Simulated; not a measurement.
## TaHCl2OF2: molecular dynamics (part 1 of 5)

- system: TaHCl2OF2
- method: RKS LDA/def2-SVP

It belongs to a series of runs on one base structure; here: dynamics from the start.

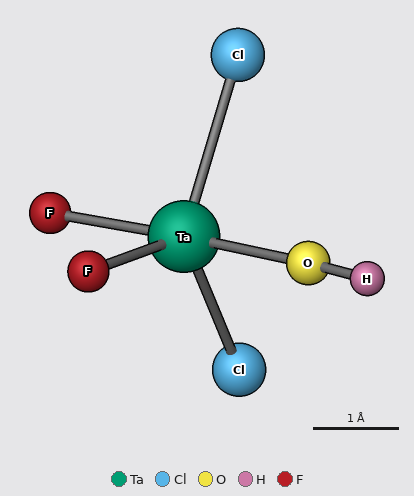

**Figure 1.** The input geometry (ball-and-stick view, seen at a tilt). Sticks mark near contacts. Bond lengths as drawn: Cl–Ta 2.29 Å, F–Ta 1.86 to 1.88 Å, H–O 0.97 Å and O–Ta 1.87 Å.

### Results in brief

```csv
quantity,value
outcome,finished
mean temperature over the second half,662 K
trajectory,"166 steps, 41.5 fs"
ensemble,nvt_nose_hoover
temperature in the input,1500.0 K
time step,0.25 fs
potential energy (last step),−33956.0320 eV
mean-field energy (last step),−33956.0320 eV
largest force (length of the vector) (last step),4.725 eV/Å
hardware,"4 threads of Arm Neoverse V1, 24 GiB of memory available, shared host"
wall time,2.7 min (CPU time 10 min)
peak memory,0.17 GiB
```

### Remarks

So short a trajectory is not equilibrated. The temperature stays far from the 1500 K of the thermostat over the second half: the run isn't equilibrated.

### Input
```yaml
crystal:
  periodic: [false, false, false]
  atoms:
    - { symbol: Ta, position_ang: [-0.001445, -0.129972, -0.019554] }
    - { symbol: Cl, position_ang: [2.284783, -0.140925, -0.037027] }
    - { symbol: O, position_ang: [-0.086237, -0.308802, 1.841678] }
    - { symbol: H, position_ang: [-0.181309, -0.318106, 2.807505] }
    - { symbol: F, position_ang: [-0.006006, 0.201315, -1.873275] }
    - { symbol: F, position_ang: [-0.971474, 1.454137, 0.110607] }
    - { symbol: Cl, position_ang: [-1.023012, -2.142648, -0.382834] }
basis:
  gaussian: { orbitals: def2-SVP }
hamiltonian:
  xc: lda
md:
  timestep: 0.25
  n_steps: 166
  ensemble: nvt_nose_hoover
  temperature: 1500.0
  initial_velocities: maxwell_boltzmann
  seed: 520241
  nose_hoover: { tau: 300.0, chain_length: 3 }
  masses: [{ species: H, mass: 2.014 }]
```

Launch command:
```bash
dft run input.yaml --threads 4 --pin off --max-ram 5120MiB --backend cpu --events-out ev --progress --plain --runs-dir out
```

### The program's output
```
Engine: dft, aarch64-unknown-linux-gnu
Functional definition: SPW92
  exchange = slater_x
  correlation = pw_c
1191 factors; their error is unknown
mean field evaluation 1: about -33947.3533 eV, gradient 7.3e1 eV
mean field evaluation 2: about -33804.6127 eV, gradient 2.6e2 eV
mean field evaluation 4: about -33954.9493 eV, gradient 3.0e1 eV
mean field evaluation 8: about -33956.6052 eV, gradient 3.4e-1 eV
mean field evaluation 16: about -33956.5373 eV, gradient 1.9e-3 eV
mean field -33956.53727496 eV, -1247.8797282872 hartree, gradient 4.8e-5 eV, S^2 0.000000; 0 other end points of the search recorded, 0 dependent functions left out
the calculation of the forces begins
reference -33956.53733445 eV, -1247.8797304733 hartree; 37, 37 occupied and 78, 78 virtual orbitals, 1191 factors
md step     0: t =     0.00 fs  T =  1500.0 K  F+E_penalty+E_count = -33956.53727496 eV  E_kin = 0.969450 eV  conserved = -33955.56782497 eV  (30 SCF iters)
these checks for a lower state are left out or cut short: starts, cluster_reference, orbital_swaps, neighbouring_geometries, increment
1191 factors; their error is unknown
mean field -33956.53600364 eV, -1247.8796815668 hartree, gradient 1.4e-5 eV, S^2 0.000000; 0 other end points of the search recorded, 0 dependent functions left out
the calculation of the forces begins
reference -33956.53606313 eV, -1247.8796837532 hartree; 37, 37 occupied and 78, 78 virtual orbitals, 1191 factors
md step     1: t =     0.25 fs  T =  1498.0 K  F+E_penalty+E_count = -33956.53600364 eV  E_kin = 0.968181 eV  conserved = -33955.56782240 eV  (32 SCF iters)
[... from here on the SCF iterations and repeated set-up lines of each step are left out, up to the last step ...]
md step     2: t =     0.50 fs  T =  1492.4 K  F+E_penalty+E_count = -33956.53234315 eV  E_kin = 0.964530 eV  conserved = -33955.56781348 eV  (32 SCF iters)
md step     3: t =     0.75 fs  T =  1483.3 K  F+E_penalty+E_count = -33956.52644316 eV  E_kin = 0.958644 eV  conserved = -33955.56779885 eV  (32 SCF iters)
md step     4: t =     1.00 fs  T =  1471.1 K  F+E_penalty+E_count = -33956.51853909 eV  E_kin = 0.950759 eV  conserved = -33955.56778023 eV  (32 SCF iters)
md step     5: t =     1.25 fs  T =  1456.2 K  F+E_penalty+E_count = -33956.50893008 eV  E_kin = 0.941171 eV  conserved = -33955.56775905 eV  (32 SCF iters)
md step     6: t =     1.50 fs  T =  1439.3 K  F+E_penalty+E_count = -33956.49795727 eV  E_kin = 0.930221 eV  conserved = -33955.56773648 eV  (32 SCF iters)
md step     7: t =     1.75 fs  T =  1420.8 K  F+E_penalty+E_count = -33956.48598308 eV  E_kin = 0.918270 eV  conserved = -33955.56771378 eV  (32 SCF iters)
md step     8: t =     2.00 fs  T =  1401.3 K  F+E_penalty+E_count = -33956.47337176 eV  E_kin = 0.905680 eV  conserved = -33955.56769216 eV  (32 SCF iters)
md step     9: t =     2.25 fs  T =  1381.4 K  F+E_penalty+E_count = -33956.46047218 eV  E_kin = 0.892801 eV  conserved = -33955.56767240 eV  (32 SCF iters)
md step    10: t =     2.50 fs  T =  1361.5 K  F+E_penalty+E_count = -33956.44760402 eV  E_kin = 0.879950 eV  conserved = -33955.56765516 eV  (32 SCF iters)
md step    11: t =     2.75 fs  T =  1342.1 K  F+E_penalty+E_count = -33956.43504633 eV  E_kin = 0.867407 eV  conserved = -33955.56764095 eV  (32 SCF iters)
md step    12: t =     3.00 fs  T =  1323.5 K  F+E_penalty+E_count = -33956.42302897 eV  E_kin = 0.855401 eV  conserved = -33955.56763036 eV  (32 SCF iters)
md step    13: t =     3.25 fs  T =  1306.1 K  F+E_penalty+E_count = -33956.41172540 eV  E_kin = 0.844105 eV  conserved = -33955.56762324 eV  (32 SCF iters)
md step    14: t =     3.50 fs  T =  1289.9 K  F+E_penalty+E_count = -33956.40124956 eV  E_kin = 0.833634 eV  conserved = -33955.56761991 eV  (32 SCF iters)
md step    15: t =     3.75 fs  T =  1275.0 K  F+E_penalty+E_count = -33956.39165288 eV  E_kin = 0.824037 eV  conserved = -33955.56762044 eV  (32 SCF iters)
md step    16: t =     4.00 fs  T =  1261.5 K  F+E_penalty+E_count = -33956.38292381 eV  E_kin = 0.815305 eV  conserved = -33955.56762474 eV  (31 SCF iters)
md step    17: t =     4.25 fs  T =  1249.2 K  F+E_penalty+E_count = -33956.37498916 eV  E_kin = 0.807364 eV  conserved = -33955.56763262 eV  (32 SCF iters)
md step    18: t =     4.50 fs  T =  1237.9 K  F+E_penalty+E_count = -33956.36771712 eV  E_kin = 0.800082 eV  conserved = -33955.56764387 eV  (31 SCF iters)
md step    19: t =     4.75 fs  T =  1227.4 K  F+E_penalty+E_count = -33956.36092193 eV  E_kin = 0.793275 eV  conserved = -33955.56765791 eV  (32 SCF iters)
md step    20: t =     5.00 fs  T =  1217.3 K  F+E_penalty+E_count = -33956.35437138 eV  E_kin = 0.786710 eV  conserved = -33955.56767431 eV  (32 SCF iters)
md step    21: t =     5.25 fs  T =  1207.1 K  F+E_penalty+E_count = -33956.34779565 eV  E_kin = 0.780118 eV  conserved = -33955.56769234 eV  (32 SCF iters)
md step    22: t =     5.50 fs  T =  1196.4 K  F+E_penalty+E_count = -33956.34089927 eV  E_kin = 0.773205 eV  conserved = -33955.56771112 eV  (31 SCF iters)
md step    23: t =     5.75 fs  T =  1184.7 K  F+E_penalty+E_count = -33956.33337536 eV  E_kin = 0.765665 eV  conserved = -33955.56772962 eV  (32 SCF iters)
md step    24: t =     6.00 fs  T =  1171.6 K  F+E_penalty+E_count = -33956.32492254 eV  E_kin = 0.757198 eV  conserved = -33955.56774677 eV  (32 SCF iters)
md step    25: t =     6.25 fs  T =  1156.6 K  F+E_penalty+E_count = -33956.31526341 eV  E_kin = 0.747527 eV  conserved = -33955.56776108 eV  (32 SCF iters)
md step    26: t =     6.50 fs  T =  1139.4 K  F+E_penalty+E_count = -33956.30416542 eV  E_kin = 0.736422 eV  conserved = -33955.56777136 eV  (32 SCF iters)
md step    27: t =     6.75 fs  T =  1119.8 K  F+E_penalty+E_count = -33956.29146112 eV  E_kin = 0.723716 eV  conserved = -33955.56777635 eV  (32 SCF iters)
md step    28: t =     7.00 fs  T =  1097.5 K  F+E_penalty+E_count = -33956.27706751 eV  E_kin = 0.709327 eV  conserved = -33955.56777502 eV  (31 SCF iters)
md step    29: t =     7.25 fs  T =  1072.7 K  F+E_penalty+E_count = -33956.26100183 eV  E_kin = 0.693273 eV  conserved = -33955.56776666 eV  (32 SCF iters)
md step    30: t =     7.50 fs  T =  1045.5 K  F+E_penalty+E_count = -33956.24339186 eV  E_kin = 0.675683 eV  conserved = -33955.56775116 eV  (32 SCF iters)
md step    31: t =     7.75 fs  T =  1016.2 K  F+E_penalty+E_count = -33956.22447800 eV  E_kin = 0.656795 eV  conserved = -33955.56772908 eV  (32 SCF iters)
md step    32: t =     8.00 fs  T =   985.5 K  F+E_penalty+E_count = -33956.20460498 eV  E_kin = 0.636954 eV  conserved = -33955.56770135 eV  (32 SCF iters)
md step    33: t =     8.25 fs  T =   954.0 K  F+E_penalty+E_count = -33956.18420371 eV  E_kin = 0.616588 eV  conserved = -33955.56767004 eV  (32 SCF iters)
md step    34: t =     8.50 fs  T =   922.5 K  F+E_penalty+E_count = -33956.16376078 eV  E_kin = 0.596182 eV  conserved = -33955.56763754 eV  (32 SCF iters)
md step    35: t =     8.75 fs  T =   891.6 K  F+E_penalty+E_count = -33956.14378015 eV  E_kin = 0.576237 eV  conserved = -33955.56760677 eV  (32 SCF iters)
md step    36: t =     9.00 fs  T =   862.2 K  F+E_penalty+E_count = -33956.12473871 eV  E_kin = 0.557227 eV  conserved = -33955.56758057 eV  (32 SCF iters)
md step    37: t =     9.25 fs  T =   834.8 K  F+E_penalty+E_count = -33956.10704201 eV  E_kin = 0.539554 eV  conserved = -33955.56756155 eV  (32 SCF iters)
md step    38: t =     9.50 fs  T =   810.0 K  F+E_penalty+E_count = -33956.09098490 eV  E_kin = 0.523512 eV  conserved = -33955.56755152 eV  (31 SCF iters)
md step    39: t =     9.75 fs  T =   788.0 K  F+E_penalty+E_count = -33956.07672328 eV  E_kin = 0.509256 eV  conserved = -33955.56755134 eV  (31 SCF iters)
md step    40: t =    10.00 fs  T =   768.7 K  F+E_penalty+E_count = -33956.06426067 eV  E_kin = 0.496790 eV  conserved = -33955.56756078 eV  (32 SCF iters)
md step    41: t =    10.25 fs  T =   751.9 K  F+E_penalty+E_count = -33956.05345170 eV  E_kin = 0.485969 eV  conserved = -33955.56757852 eV  (32 SCF iters)
md step    42: t =    10.50 fs  T =   737.3 K  F+E_penalty+E_count = -33956.04402191 eV  E_kin = 0.476521 eV  conserved = -33955.56760241 eV  (32 SCF iters)
md step    43: t =    10.75 fs  T =   724.2 K  F+E_penalty+E_count = -33956.03560086 eV  E_kin = 0.468079 eV  conserved = -33955.56762973 eV  (32 SCF iters)
md step    44: t =    11.00 fs  T =   712.1 K  F+E_penalty+E_count = -33956.02776353 eV  E_kin = 0.460220 eV  conserved = -33955.56765762 eV  (32 SCF iters)
md step    45: t =    11.25 fs  T =   700.2 K  F+E_penalty+E_count = -33956.02007462 eV  E_kin = 0.452512 eV  conserved = -33955.56768340 eV  (32 SCF iters)
md step    46: t =    11.50 fs  T =   687.8 K  F+E_penalty+E_count = -33956.01213003 eV  E_kin = 0.444553 eV  conserved = -33955.56770487 eV  (32 SCF iters)
md step    47: t =    11.75 fs  T =   674.6 K  F+E_penalty+E_count = -33956.00359133 eV  E_kin = 0.436005 eV  conserved = -33955.56772048 eV  (32 SCF iters)
md step    48: t =    12.00 fs  T =   660.1 K  F+E_penalty+E_count = -33955.99421034 eV  E_kin = 0.426623 eV  conserved = -33955.56772939 eV  (32 SCF iters)
md step    49: t =    12.25 fs  T =   644.1 K  F+E_penalty+E_count = -33955.98384285 eV  E_kin = 0.416261 eV  conserved = -33955.56773145 eV  (32 SCF iters)
md step    50: t =    12.50 fs  T =   626.5 K  F+E_penalty+E_count = -33955.97245178 eV  E_kin = 0.404881 eV  conserved = -33955.56772708 eV  (32 SCF iters)
md step    51: t =    12.75 fs  T =   607.4 K  F+E_penalty+E_count = -33955.96010145 eV  E_kin = 0.392549 eV  conserved = -33955.56771712 eV  (32 SCF iters)
md step    52: t =    13.00 fs  T =   587.1 K  F+E_penalty+E_count = -33955.94694497 eV  E_kin = 0.379414 eV  conserved = -33955.56770269 eV  (32 SCF iters)
md step    53: t =    13.25 fs  T =   565.8 K  F+E_penalty+E_count = -33955.93320717 eV  E_kin = 0.365702 eV  conserved = -33955.56768504 eV  (32 SCF iters)
md step    54: t =    13.50 fs  T =   544.2 K  F+E_penalty+E_count = -33955.91916503 eV  E_kin = 0.351687 eV  conserved = -33955.56766529 eV  (32 SCF iters)
md step    55: t =    13.75 fs  T =   522.5 K  F+E_penalty+E_count = -33955.90512842 eV  E_kin = 0.337679 eV  conserved = -33955.56764498 eV  (32 SCF iters)
md step    56: t =    14.00 fs  T =   501.3 K  F+E_penalty+E_count = -33955.89141995 eV  E_kin = 0.323998 eV  conserved = -33955.56762498 eV  (32 SCF iters)
md step    57: t =    14.25 fs  T =   481.1 K  F+E_penalty+E_count = -33955.87835846 eV  E_kin = 0.310963 eV  conserved = -33955.56760624 eV  (32 SCF iters)
md step    58: t =    14.50 fs  T =   462.4 K  F+E_penalty+E_count = -33955.86624373 eV  E_kin = 0.298873 eV  conserved = -33955.56758952 eV  (31 SCF iters)
md step    59: t =    14.75 fs  T =   445.6 K  F+E_penalty+E_count = -33955.85534388 eV  E_kin = 0.287995 eV  conserved = -33955.56757544 eV  (32 SCF iters)
md step    60: t =    15.00 fs  T =   431.0 K  F+E_penalty+E_count = -33955.84588532 eV  E_kin = 0.278555 eV  conserved = -33955.56756446 eV  (32 SCF iters)
md step    61: t =    15.25 fs  T =   418.9 K  F+E_penalty+E_count = -33955.83804496 eV  E_kin = 0.270730 eV  conserved = -33955.56755691 eV  (32 SCF iters)
md step    62: t =    15.50 fs  T =   409.5 K  F+E_penalty+E_count = -33955.83194453 eV  E_kin = 0.264641 eV  conserved = -33955.56755298 eV  (32 SCF iters)
md step    63: t =    15.75 fs  T =   402.8 K  F+E_penalty+E_count = -33955.82764700 eV  E_kin = 0.260352 eV  conserved = -33955.56755284 eV  (32 SCF iters)
md step    64: t =    16.00 fs  T =   399.0 K  F+E_penalty+E_count = -33955.82515454 eV  E_kin = 0.257864 eV  conserved = -33955.56755648 eV  (32 SCF iters)
md step    65: t =    16.25 fs  T =   397.8 K  F+E_penalty+E_count = -33955.82440837 eV  E_kin = 0.257119 eV  conserved = -33955.56756382 eV  (32 SCF iters)
md step    66: t =    16.50 fs  T =   399.2 K  F+E_penalty+E_count = -33955.82529018 eV  E_kin = 0.257999 eV  conserved = -33955.56757460 eV  (32 SCF iters)
md step    67: t =    16.75 fs  T =   402.8 K  F+E_penalty+E_count = -33955.82762567 eV  E_kin = 0.260329 eV  conserved = -33955.56758867 eV  (32 SCF iters)
md step    68: t =    17.00 fs  T =   408.3 K  F+E_penalty+E_count = -33955.83118930 eV  E_kin = 0.263885 eV  conserved = -33955.56760552 eV  (32 SCF iters)
md step    69: t =    17.25 fs  T =   415.3 K  F+E_penalty+E_count = -33955.83571183 eV  E_kin = 0.268398 eV  conserved = -33955.56762459 eV  (32 SCF iters)
md step    70: t =    17.50 fs  T =   423.3 K  F+E_penalty+E_count = -33955.84088997 eV  E_kin = 0.273566 eV  conserved = -33955.56764516 eV  (32 SCF iters)
md step    71: t =    17.75 fs  T =   431.8 K  F+E_penalty+E_count = -33955.84639835 eV  E_kin = 0.279064 eV  conserved = -33955.56766630 eV  (32 SCF iters)
md step    72: t =    18.00 fs  T =   440.3 K  F+E_penalty+E_count = -33955.85190463 eV  E_kin = 0.284560 eV  conserved = -33955.56768716 eV  (32 SCF iters)
md step    73: t =    18.25 fs  T =   448.3 K  F+E_penalty+E_count = -33955.85708580 eV  E_kin = 0.289734 eV  conserved = -33955.56770620 eV  (32 SCF iters)
md step    74: t =    18.50 fs  T =   455.3 K  F+E_penalty+E_count = -33955.86164839 eV  E_kin = 0.294293 eV  conserved = -33955.56772229 eV  (32 SCF iters)
md step    75: t =    18.75 fs  T =   461.1 K  F+E_penalty+E_count = -33955.86534809 eV  E_kin = 0.297993 eV  conserved = -33955.56773390 eV  (32 SCF iters)
md step    76: t =    19.00 fs  T =   465.2 K  F+E_penalty+E_count = -33955.86801123 eV  E_kin = 0.300663 eV  conserved = -33955.56774025 eV  (32 SCF iters)
md step    77: t =    19.25 fs  T =   467.6 K  F+E_penalty+E_count = -33955.86955218 eV  E_kin = 0.302217 eV  conserved = -33955.56774015 eV  (32 SCF iters)
md step    78: t =    19.50 fs  T =   468.3 K  F+E_penalty+E_count = -33955.86998896 eV  E_kin = 0.302675 eV  conserved = -33955.56773297 eV  (31 SCF iters)
md step    79: t =    19.75 fs  T =   467.5 K  F+E_penalty+E_count = -33955.86945184 eV  E_kin = 0.302166 eV  conserved = -33955.56771873 eV  (32 SCF iters)
md step    80: t =    20.00 fs  T =   465.6 K  F+E_penalty+E_count = -33955.86818295 eV  E_kin = 0.300932 eV  conserved = -33955.56769802 eV  (32 SCF iters)
md step    81: t =    20.25 fs  T =   463.1 K  F+E_penalty+E_count = -33955.86652574 eV  E_kin = 0.299315 eV  conserved = -33955.56767195 eV  (32 SCF iters)
md step    82: t =    20.50 fs  T =   460.7 K  F+E_penalty+E_count = -33955.86490366 eV  E_kin = 0.297737 eV  conserved = -33955.56764277 eV  (32 SCF iters)
md step    83: t =    20.75 fs  T =   459.0 K  F+E_penalty+E_count = -33955.86378673 eV  E_kin = 0.296665 eV  conserved = -33955.56761308 eV  (32 SCF iters)
md step    84: t =    21.00 fs  T =   458.9 K  F+E_penalty+E_count = -33955.86365041 eV  E_kin = 0.296571 eV  conserved = -33955.56758582 eV  (32 SCF iters)
md step    85: t =    21.25 fs  T =   460.9 K  F+E_penalty+E_count = -33955.86492950 eV  E_kin = 0.297887 eV  conserved = -33955.56756383 eV  (32 SCF iters)
md step    86: t =    21.50 fs  T =   465.7 K  F+E_penalty+E_count = -33955.86797315 eV  E_kin = 0.300961 eV  conserved = -33955.56754971 eV  (32 SCF iters)
md step    87: t =    21.75 fs  T =   473.5 K  F+E_penalty+E_count = -33955.87300590 eV  E_kin = 0.306015 eV  conserved = -33955.56754510 eV  (32 SCF iters)
md step    88: t =    22.00 fs  T =   484.5 K  F+E_penalty+E_count = -33955.88010144 eV  E_kin = 0.313122 eV  conserved = -33955.56755067 eV  (32 SCF iters)
md step    89: t =    22.25 fs  T =   498.5 K  F+E_penalty+E_count = -33955.88917221 eV  E_kin = 0.322195 eV  conserved = -33955.56756596 eV  (32 SCF iters)
md step    90: t =    22.50 fs  T =   515.2 K  F+E_penalty+E_count = -33955.89997652 eV  E_kin = 0.332994 eV  conserved = -33955.56758943 eV  (32 SCF iters)
md step    91: t =    22.75 fs  T =   534.0 K  F+E_penalty+E_count = -33955.91214242 eV  E_kin = 0.345151 eV  conserved = -33955.56761871 eV  (32 SCF iters)
md step    92: t =    23.00 fs  T =   554.2 K  F+E_penalty+E_count = -33955.92520428 eV  E_kin = 0.358201 eV  conserved = -33955.56765088 eV  (32 SCF iters)
md step    93: t =    23.25 fs  T =   575.0 K  F+E_penalty+E_count = -33955.93864749 eV  E_kin = 0.371634 eV  conserved = -33955.56768309 eV  (32 SCF iters)
md step    94: t =    23.50 fs  T =   595.6 K  F+E_penalty+E_count = -33955.95195433 eV  E_kin = 0.384934 eV  conserved = -33955.56771260 eV  (32 SCF iters)
md step    95: t =    23.75 fs  T =   615.2 K  F+E_penalty+E_count = -33955.96464669 eV  E_kin = 0.397625 eV  conserved = -33955.56773725 eV  (32 SCF iters)
md step    96: t =    24.00 fs  T =   633.3 K  F+E_penalty+E_count = -33955.97632045 eV  E_kin = 0.409306 eV  conserved = -33955.56775548 eV  (32 SCF iters)
md step    97: t =    24.25 fs  T =   649.3 K  F+E_penalty+E_count = -33955.98666979 eV  E_kin = 0.419670 eV  conserved = -33955.56776672 eV  (32 SCF iters)
md step    98: t =    24.50 fs  T =   663.0 K  F+E_penalty+E_count = -33955.99549933 eV  E_kin = 0.428522 eV  conserved = -33955.56777082 eV  (32 SCF iters)
md step    99: t =    24.75 fs  T =   674.3 K  F+E_penalty+E_count = -33956.00272637 eV  E_kin = 0.435780 eV  conserved = -33955.56776829 eV  (32 SCF iters)
md step   100: t =    25.00 fs  T =   683.1 K  F+E_penalty+E_count = -33956.00837386 eV  E_kin = 0.441464 eV  conserved = -33955.56776010 eV  (32 SCF iters)
md step   101: t =    25.25 fs  T =   689.6 K  F+E_penalty+E_count = -33956.01255670 eV  E_kin = 0.445689 eV  conserved = -33955.56774751 eV  (32 SCF iters)
md step   102: t =    25.50 fs  T =   694.2 K  F+E_penalty+E_count = -33956.01546337 eV  E_kin = 0.448641 eV  conserved = -33955.56773160 eV  (32 SCF iters)
```
